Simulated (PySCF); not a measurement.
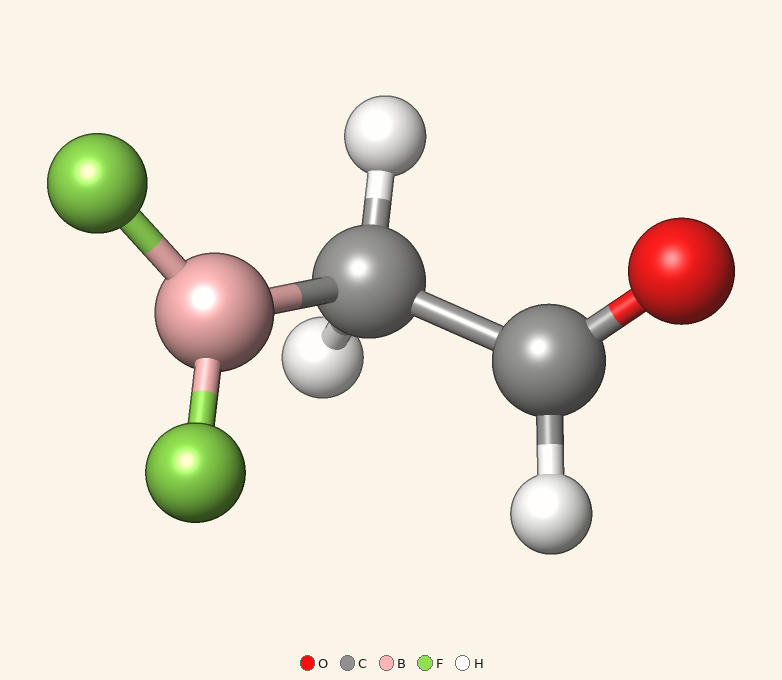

Source: calculation with PySCF.

A ball-and-stick model of a molecule. Every bond is drawn as one stick, whatever its order.

**What is the molecular formula?**

C2H3BF2O, 9 atoms: 2 carbon, 3 hydrogen, 1 boron, 2 fluorine and 1 oxygen.

**Name functional groups in it.**

Among them: aldehyde.

**How many sets of symmetry-equivalent atoms are there?**

9: 1 O, 1 C, 1 C, 1 B, 1 F, 1 F, 1 H, 1 H, 1 H.

**Does it have rings?**

It has no ring.

Run time: the PBE0-D3(BJ)/def2-SVP geometry optimisation behind this (9 atoms in its input) took 31 s of wall time on one thread (processor not recorded).
